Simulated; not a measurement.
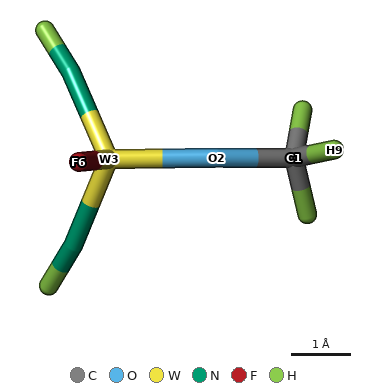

This is the input geometry for a relaxation of CH₅FN₂OW. The picture is a stick view, seen face on.

The start comes from GFN2-xTB.

Computed with RKS PBE0-D4/def2-TZVP.

Input
```yaml
crystal:
  periodic: [false, false, false]
  atoms:
    - {symbol: C, position_ang: [-0.139110, -1.287440, 1.659530]}
    - {symbol: O, position_ang: [-0.181790, -0.131560, 0.873670]}
    - {symbol: W, position_ang: [-0.060690, 0.963710, -0.610540]}
    - {symbol: N, position_ang: [1.631080, 1.073180, -1.189350]}
    - {symbol: N, position_ang: [-1.156130, 0.399410, -1.911450]}
    - {symbol: F, position_ang: [-0.641890, 2.681490, 0.019760]}
    - {symbol: H, position_ang: [0.849840, -1.763350, 1.566160]}
    - {symbol: H, position_ang: [-0.917060, -1.993560, 1.330950]}
    - {symbol: H, position_ang: [-0.313040, -1.029440, 2.712640]}
    - {symbol: H, position_ang: [2.521360, 1.050150, -1.689780]}
    - {symbol: H, position_ang: [-1.592580, 0.037400, -2.761600]}
basis:
  gaussian: {orbitals: def2-TZVP}
hamiltonian: {xc: pbe0, dispersion: d4}
relax: {f_tol: 0.005, max_steps: 150}
```

Launched with:
```bash
dft run in.yaml --threads 4 --pin off --events-out ev --progress --plain --max-ram 11315MiB
```

**What does the optimiser find from here?**

The largest moves after the best rigid fit, 0.56 Å, are those of H8 and H11. By element the largest moves are H 0.56 Å, O 0.49 Å, N 0.46 Å, W 0.18 Å, C 0.14 Å, F 0.12 Å. Near-neighbour distances that change, for instance: W3–N4 1.791 → 1.745 Å, W3–F6 1.920 → 1.879 Å, O2–W3 1.849 → 1.870 Å, N4–H10 1.022 → 1.006 Å. Bond angles that change, for instance: C1–O2–W3 159.9° → 136.7°, W3–N5–H11 167.6° → 153.0°, W3–N4–H10 168.5° → 160.6°. Among other motions, groups turn about O2–W3 by about 55°, C1–O2 by about 50°. After 23 accepted moves (26 points after the start) the energy has fallen by 0.281 eV. Largest force component: 2 eV/Å at the start, 0.0027 eV/Å at the end. The line search rejected the trial steps at points 11, 12, 20 of the run, counted from 0.

The structure at the end:

```xyz
11

C    -0.1993   -1.2554    1.5365
O     0.2567   -0.0120    1.0676
W     0.0358    1.0266   -0.4714
N     1.5910    1.2259   -1.2378
N    -1.0722    0.1713   -1.5195
F    -0.6812    2.7199   -0.0855
H     0.6050   -1.9927    1.4625
H    -1.0618   -1.6017    0.9598
H    -0.4855   -1.1506    2.5859
H     2.3325    1.1516   -1.9137
H    -1.3209   -0.2829   -2.3845
```

After the run, drawn alike:

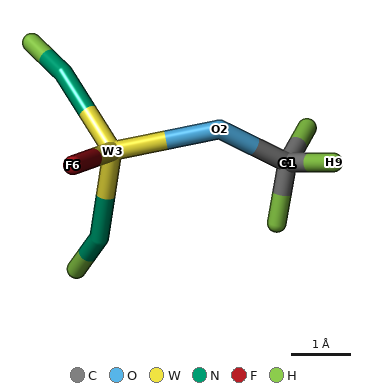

Timing: the PBE0-D4/def2-TZVP relaxation behind this (11 atoms in its input) needed 2.4 min of wall time on 4 threads of Arm Neoverse V2. The host was shared, so the time is rough. The program was a development build.
